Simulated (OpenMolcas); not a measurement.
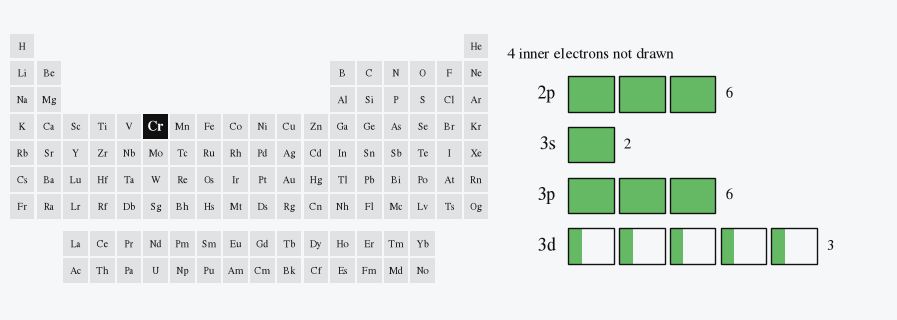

Fig. 1: Left, the place of chromium in the periodic table; right, the outer shells of the leading configuration of the lowest level: a box for each of the 2l + 1 orbitals, shaded by the share of the shell that is filled, with the electron count at the right.

# Multiconfigurational calculation for Cr³⁺ complex (part 1 of 2)

- system: Cr³⁺ with 6 ligands (OH; tetragonal octahedron, 1.95 Å), neutralised by 6 outer point charges of +0.5 e, whose field is part of the energies.
- method: state-averaged CASSCF, active space 3 electrons in the shell 3d, basis ANO-RCC-VTZP on the metal and ANO-RCC-VDZP on the ligands, DKH2 scalar Hamiltonian, spin-orbit coupling by RASSI with atomic mean-field integrals (OpenMolcas)

**Input file**
```
&GATEWAY
Coord
13

Cr 0.0 0.0 0.0
O 1.950000 0.000000 0.000000
H 2.359940 0.879119 0.000000
O 0.000000 1.950000 0.000000
H 0.000000 2.359940 0.879119
O -1.950000 0.000000 0.000000
H -2.359940 -0.879119 0.000000
O 0.000000 -1.950000 0.000000
H 0.000000 -2.359940 -0.879119
O 0.000000 0.000000 1.989000
H 0.879119 0.000000 2.398940
O 0.000000 0.000000 -1.989000
H -0.879119 0.000000 -2.398940
Basis=Cr.ANO-RCC-VTZP,H.ANO-RCC-VDZP,O.ANO-RCC-VDZP
Group=XYZ
NoMove
AngMom=0.0 0.0 0.0
AMFI
RICD
XField
3 Angstrom 0
5.150000 0.000000 0.000000 0.500000
0.000000 5.150000 0.000000 0.500000
0.000000 0.000000 5.189000 0.500000
&SEWARD
&RASSCF
FileOrb=start.orb
Symmetry=1
Spin=4
nActEl=3 0 0
Inactive=18 21
Ras2=5 0
CIRoot=10 10 1
SDav=10
CIMx=300
Iter=150 100
PrWF=0.3
OrbListing=Nothing
MaxOrb=0
LevShft=1.0
>>> COPY $Project.JobIph JOB001
&RASSCF
FileOrb=start.orb
Symmetry=1
Spin=2
nActEl=3 0 0
Inactive=18 21
Ras2=5 0
CIRoot=40 40 1
SDav=40
CIMx=300
Iter=150 100
PrWF=0.3
OrbListing=Nothing
MaxOrb=0
LevShft=1.0
>>> COPY $Project.JobIph JOB002
&RASSI
NrOfJobIphs=2 10 40
1 2 3 4 5 6 7 8 9 10
1 2 3 4 5 6 7 8 9 10 11 12 13 14 15 16 17 18 19 20 21 22 23 24 25 26 27
28 29 30 31 32 33 34 35 36 37 38 39 40
IphNames
JOB001
JOB002
EJob
SpinOrbit
DIPRint=1.0
SOCoupling=1000.0
Subsets=2
Property=9
'ANGMOM' 1 'ANGMOM' 2 'ANGMOM' 3 'MLTPL  1' 1 'MLTPL  1' 2 'MLTPL  1' 3
'AMFI' 1 'AMFI' 2 'AMFI' 3
SOProperty=3
'ANGMOM' 1 'ANGMOM' 2 'ANGMOM' 3
```

The file start.orb holds starting orbitals from an earlier step. A driver script formed the levels outside the program, from RASSI's spin-orbit matrix and the active-space energies, averaged over the components of each term or state.

Hardware: 1 thread of Arm Neoverse V2, 24 GiB of memory available, shared host.

Command:
```bash
OMP_NUM_THREADS=1 MOLCAS_MEM=2457 MOLCAS_PROJECT=a pymolcas a.inp > a.log  # once for each step of the input, in one work folder
```

**Log (extracts)**
```
--- SEWARD ---
Basis set label: CR.ANO-RCC...6S5P3D2F1G.

      Electronic valence basis set:
      ------------------
      Associated Effective Charge  24.000000 au
      Associated Actual Charge     24.000000 au
      Nuclear Model: Point charge

      Shell  nPrim  nBasis  Cartesian Spherical Contaminant
         s      21       6        X
         p      15       5        X
         d      10       3                 X
         f       6       2                 X
         g       4       1                 X
                  Relativistic Douglas-Kroll-Hess integrals:
                    - DKH order of Hamiltonian: 2
                    - DKH order of Properties : 0
                  Atomic mean-field integrals
--- RASSCF ---
Wave function specifications:
      -----------------------------

      Number of closed shell electrons          78
      Number of electrons in active shells       3
      Max number of holes in RAS1 space          0
      Max nr of electrons in RAS3 space          0
      Number of inactive orbitals               39
      Number of active orbitals                  5
      Number of secondary orbitals             129
      Spin quantum number                      1.5
      State symmetry                             1
Orbital specifications:
      -----------------------

      Symmetry species                           1   2
                                                ag  au
      Frozen orbitals                            0   0
      Inactive orbitals                         18  21
      Active orbitals                            5   0
      RAS1 orbitals                              0   0
      RAS2 orbitals                              5   0
      RAS3 orbitals                              0   0
      Secondary orbitals                        64  65
      Deleted orbitals                           0   0
      Number of basis functions                 87  86
      Number of CSFs                            10
      Number of root(s) required                10
      Iter CI   SX   CI       RASSCF       Energy    max ROT     max BLB   max BLB  Level Ln srch  Step   QN
          iter iter root      energy       change     param      element    value   shift minimum  type update
 Nr of preliminary CI iterations:   1
      Total energies have been shifted. Add                -1000.00 au
        1   1   15    0  -502.96347225    0.00E+00  -1.11E-01*   4  32 2 -2.77E-01*  0.85   0.00    SX    NO
        2   1   18    0  -503.26954546   -3.06E-01* -4.04E-02    6  34 2  8.83E-02*  0.74   0.00    SX    NO
        3   1   17    0  -503.31638484   -4.68E-02*  2.12E-02   18  23 1  3.90E-02*  0.76   0.00    SX    NO
        4   1   16    0  -503.32723327   -1.08E-02*  1.10E-02   18  23 1  2.07E-02*  0.78   0.00    SX    NO
        5   1   15    0  -503.33068577   -3.45E-03*  1.48E-02   18  23 1  1.21E-02*  0.78   2.46    LS   YES
        6   1   14    0  -503.33255157   -1.87E-03* -1.92E-03    6  34 2 -6.02E-03*  0.79   1.09    QN   YES
        7   1   14    0  -503.33275563   -2.04E-04* -1.79E-03   17  47 1 -3.01E-03*  0.79   1.95    LS   YES
        8   1   14    0  -503.33281902   -6.34E-05* -1.06E-03    6  34 2  2.83E-03*  0.79   1.02    QN   YES
        9   1   13    0  -503.33287750   -5.85E-05* -9.30E-04   13  24 1 -1.36E-03*  0.78   1.88    LS   YES
       10   1   13    0  -503.33289391   -1.64E-05*  1.01E-03    1  32 2  1.80E-03*  0.78   1.01    QN   YES
       11   1   13    0  -503.33291337   -1.95E-05*  5.96E-04   10  50 1  6.27E-04*  0.78   1.59    LS   YES
       12   1   12    0  -503.33291652   -3.14E-06* -2.47E-04    5  33 2  9.91E-04*  0.79   1.00    QN   YES
       13   1   11    0  -503.33292022   -3.70E-06* -2.71E-04   13  24 1 -3.48E-04*  0.79   1.49    QN   YES
       14   1   10    0  -503.33292144   -1.22E-06*  1.81E-04   13  24 1 -2.02E-04*  0.78   1.36    QN   YES
       15   1    9    0  -503.33292174   -3.04E-07*  9.37E-05    3  30 1 -9.71E-05   0.78   1.43    QN   YES
       16   1    8    0  -503.33292183   -8.50E-08*  3.27E-05   16  24 1  3.34E-05   0.78   1.34    QN   YES
       17   1    7    0  -503.33292185   -1.93E-08*  1.91E-05   16  45 1  2.04E-05   0.78   1.44    QN   YES
       18   1    7    0  -503.33292185   -5.94E-09   1.20E-05    6  24 2 -1.20E-05   0.78   1.43    QN   YES
      Convergence after 18 iterations
       19   1    7    0  -503.33292185   -1.94E-09   1.20E-05   16  24 1  6.05E-06   0.78   1.43    QN   YES
      Natural orbitals and occupation numbers for root  1
      sym 1:   0.999975   1.000000   0.000025   0.999975   0.000025
      Natural orbitals and occupation numbers for root  2
      sym 1:   1.000000   0.991520   0.991520   0.008480   0.008480
      Natural orbitals and occupation numbers for root  3
      sym 1:   1.000000   0.009462   0.009462   0.990538   0.990538
::    RASSCF root number  1 Total energy:  -1503.44148953
::    RASSCF root number  2 Total energy:  -1503.37115230
::    RASSCF root number  3 Total energy:  -1503.37007608
::    RASSCF root number  4 Total energy:  -1503.36632487
::    RASSCF root number  5 Total energy:  -1503.33315520
::    RASSCF root number  6 Total energy:  -1503.32817811
::    RASSCF root number  7 Total energy:  -1503.32609433
::    RASSCF root number  8 Total energy:  -1503.26631145
::    RASSCF root number  9 Total energy:  -1503.26573040
::    RASSCF root number 10 Total energy:  -1503.26070629
--- RASSCF ---
Wave function specifications:
      -----------------------------

      Number of closed shell electrons          78
      Number of electrons in active shells       3
      Max number of holes in RAS1 space          0
      Max nr of electrons in RAS3 space          0
      Number of inactive orbitals               39
      Number of active orbitals                  5
      Number of secondary orbitals             129
      Spin quantum number                      0.5
      State symmetry                             1
Orbital specifications:
      -----------------------

      Symmetry species                           1   2
                                                ag  au
      Frozen orbitals                            0   0
      Inactive orbitals                         18  21
      Active orbitals                            5   0
      RAS1 orbitals                              0   0
      RAS2 orbitals                              5   0
      RAS3 orbitals                              0   0
      Secondary orbitals                        64  65
      Deleted orbitals                           0   0
      Number of basis functions                 87  86
      Number of CSFs                            40
      Number of root(s) required                40
      Iter CI   SX   CI       RASSCF       Energy    max ROT     max BLB   max BLB  Level Ln srch  Step   QN
          iter iter root      energy       change     param      element    value   shift minimum  type update
 Nr of preliminary CI iterations:   1
      Total energies have been shifted. Add                -1000.00 au
        1   1   15    0  -503.22780915    0.00E+00  -1.00E-02   19  25 1 -1.08E-02*  0.76   0.00    SX    NO
        2   1   15    0  -503.22911521   -1.31E-03* -3.15E-03    9  34 2 -6.89E-03*  0.75   0.00    SX    NO
        3   1   14    0  -503.22944263   -3.27E-04*  1.92E-03   15  23 1  3.09E-03*  0.75   0.00    SX    NO
        4   1   14    0  -503.22954276   -1.00E-04* -1.10E-03   15  23 1  2.04E-03*  0.75   0.00    SX    NO
        5   1   13    0  -503.22957669   -3.39E-05* -1.56E-03   15  23 1  1.19E-03*  0.75   2.44    LS   YES
        6   1   12    0  -503.22959486   -1.82E-05*  1.89E-04    9  34 2  8.58E-04*  0.75   1.01    QN   YES
        7   1   11    0  -503.22959599   -1.12E-06*  1.36E-04   15  49 1  1.21E-04*  0.75   1.26    QN   YES
        8   1   10    0  -503.22959642   -4.40E-07*  6.55E-05    9  34 2 -1.34E-04*  0.75   1.48    LS   YES
        9   1   10    0  -503.22959648   -5.20E-08*  2.22E-05    9  34 2 -1.76E-04*  0.75   1.00    QN   YES
       10   1    9    0  -503.22959654   -6.78E-08*  2.89E-05    9  34 2 -5.84E-05   0.75   2.30    LS   YES
       11   1    8    0  -503.22959658   -3.21E-08*  2.18E-05    9  34 2  9.52E-05   0.75   1.00    QN   YES
       12   1    8    0  -503.22959659   -1.75E-08*  1.20E-05    9  34 2  3.74E-05   0.75   1.67    QN   YES
       13   1    7    0  -503.22959660   -5.59E-09   4.83E-06   13  24 1  7.35E-06   0.75   1.20    QN   YES
      Convergence after 13 iterations
       14   1    7    0  -503.22959660   -9.45E-10   4.83E-06    9  34 2 -5.73E-06   0.75   1.20    QN   YES
      Natural orbitals and occupation numbers for root  1
      sym 1:   0.008895   1.020089   0.041180   0.975982   0.953854
      Natural orbitals and occupation numbers for root  2
      sym 1:   0.037124   1.014117   0.010389   0.973677   0.964693
      Natural orbitals and occupation numbers for root  3
      sym 1:   0.014728   1.057335   0.023337   0.986950   0.917650
::    RASSCF root number  1 Total energy:  -1503.35305723
::    RASSCF root number  2 Total energy:  -1503.35279853
::    RASSCF root number  3 Total energy:  -1503.34884087
::    RASSCF root number  4 Total energy:  -1503.34874073
::    RASSCF root number  5 Total energy:  -1503.34763929
::    RASSCF root number  6 Total energy:  -1503.31616961
::    RASSCF root number  7 Total energy:  -1503.31378903
::    RASSCF root number  8 Total energy:  -1503.31337538
::    RASSCF root number  9 Total energy:  -1503.29529672
::    RASSCF root number 10 Total energy:  -1503.28527638
::    RASSCF root number 11 Total energy:  -1503.28435734
::    RASSCF root number 12 Total energy:  -1503.28115471
::    RASSCF root number 13 Total energy:  -1503.27872701
::    RASSCF root number 14 Total energy:  -1503.27732605
::    RASSCF root number 15 Total energy:  -1503.27670764
::    RASSCF root number 16 Total energy:  -1503.26811964
::    RASSCF root number 17 Total energy:  -1503.26692161
::    RASSCF root number 18 Total energy:  -1503.25344315
::    RASSCF root number 19 Total energy:  -1503.25009554
::    RASSCF root number 20 Total energy:  -1503.24877183
::    RASSCF root number 21 Total energy:  -1503.22180612
::    RASSCF root number 22 Total energy:  -1503.21595613
::    RASSCF root number 23 Total energy:  -1503.21474002
::    RASSCF root number 24 Total energy:  -1503.20994755
::    RASSCF root number 25 Total energy:  -1503.20837589
::    RASSCF root number 26 Total energy:  -1503.20782202
::    RASSCF root number 27 Total energy:  -1503.20209876
::    RASSCF root number 28 Total energy:  -1503.19463696
::    RASSCF root number 29 Total energy:  -1503.19061097
::    RASSCF root number 30 Total energy:  -1503.18934925
```

(Continued in part 2.) Outcome of the run: converged.

Time and hardware: the OpenMolcas run behind this (13 atoms in its input) took 37 s on one thread of Arm Neoverse V2. The machine was shared, so the time is rough.
